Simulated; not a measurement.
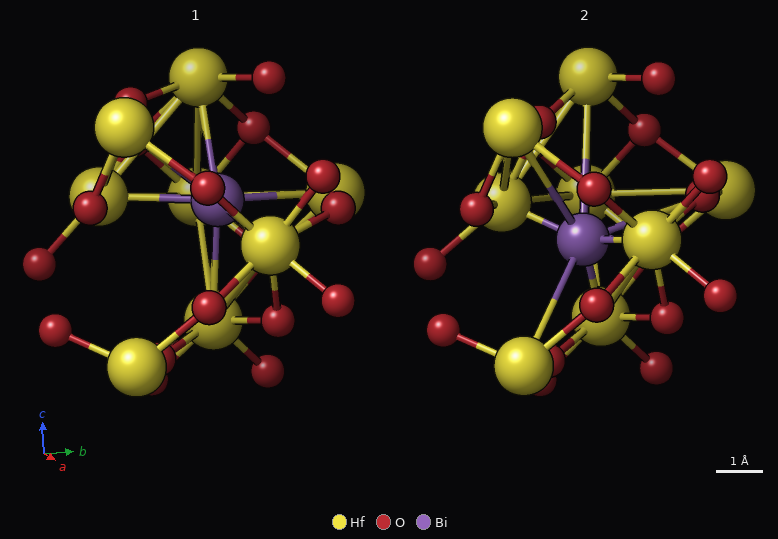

Two geometries of a defect cell of composition Hf$_{32}$O$_{62}$Bi (cell charge −1), drawn at one scale. One is the start of a relaxation, the other its converged end. Style: ball-and-stick. Shown: the atoms within 4.2 Å of the atom that moves most (axes of the cell of the calculation (origin shifted)), slightly off an axis.

Method: DFT, PBEsol, PAW, plane waves. Set-up: plane-wave cutoff 420 eV; k-point mesh 1 × 1 × 1; mesh shifted by (0.25, 0.25, 0.25); collinear spin; atoms relaxed in a fixed cell; force threshold 0.03 eV/Å; at most 80 steps.

### Which geometry has the lower energy?

Structure 1 is the relaxed one. The Bi atom moves most: 1.08 Å along [−1 3 3]. By element the largest moves are Bi 1.08 Å, O 0.67 Å, Hf 0.43 Å. The lattice vectors keep their values. Among the contacts that change: Bi–Hf 3.738 → 4.791 Å, Bi–Hf 3.738 → 2.827 Å, Bi–Hf 3.884 → 3.007 Å, Bi–Hf 2.144 → 2.807 Å. Among the angles between lasting bonds that change: Hf–O–Hf 145.7° → 137.0°, Hf–O–Hf 111.0° → 102.3°, Hf–O–Hf 103.1° → 97.5°. The energy falls by 15.501 eV per cell of the calculation in 12 geometry steps. Largest force component: 20 eV/Å at the start, 0.013 eV/Å at the end. The program noted that the starting moments weren't kept.

Limits of the set-up: the cell is charged, on a uniform background, and energies carry no finite-size correction.

Time and hardware: the PBEsol relaxation behind this (95 atoms in its input) needed 19 s (wall time) on one NVIDIA GB200 GPU, with 8 threads of Arm Neoverse V2. Command: `dft run in.yaml --threads 8 --pin off --max-ram 118750MiB --runs-dir r --events-out ev --progress --plain --backend cuda --devices 0, --max-vram 170GiB`. The host was shared, and the program was a development build.
